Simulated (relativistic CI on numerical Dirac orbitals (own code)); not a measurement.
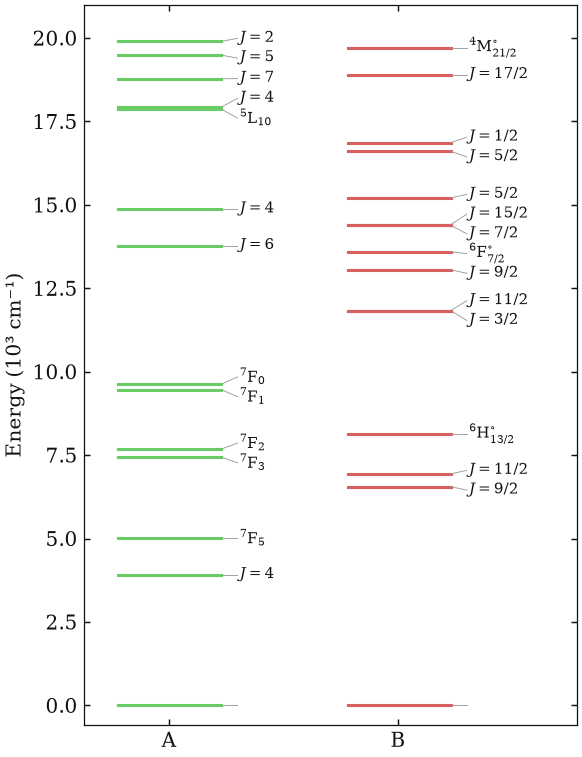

Free-ion levels of two f-shell ions up to 20,000 cm⁻¹ (a Dieke-type diagram), ground labels left off. The ions are Bk³⁺ and Cf³⁺. Method of calculation: relativistic configuration interaction, KLI exchange-only orbitals, Breit term, model QED, valence Slater integrals scaled by 0.75 (radial Dirac CI code). One f configuration each; labels give the leading LS term, or J alone where it holds under half of the level.

Which column is which ion, and what are the ground levels?

Answer. A is Bk³⁺ (5f⁸), ground level ⁷F₆, first excited level J = 4 (mixed) at 3,920 cm⁻¹, largest gap 4,150 cm⁻¹ from ⁷F₀ to J = 6 (mixed); B is Cf³⁺ (5f⁹), ground level ⁶H°₁₅/₂, first excited level J = 9/2 (mixed) at 6,560 cm⁻¹, largest gap 6,560 cm⁻¹ from ⁶H°₁₅/₂ to J = 9/2 (mixed).

Of two timed runs behind this, the shorter took 0.51 s of wall time and the longer 0.78 s, on one thread (processor not recorded).
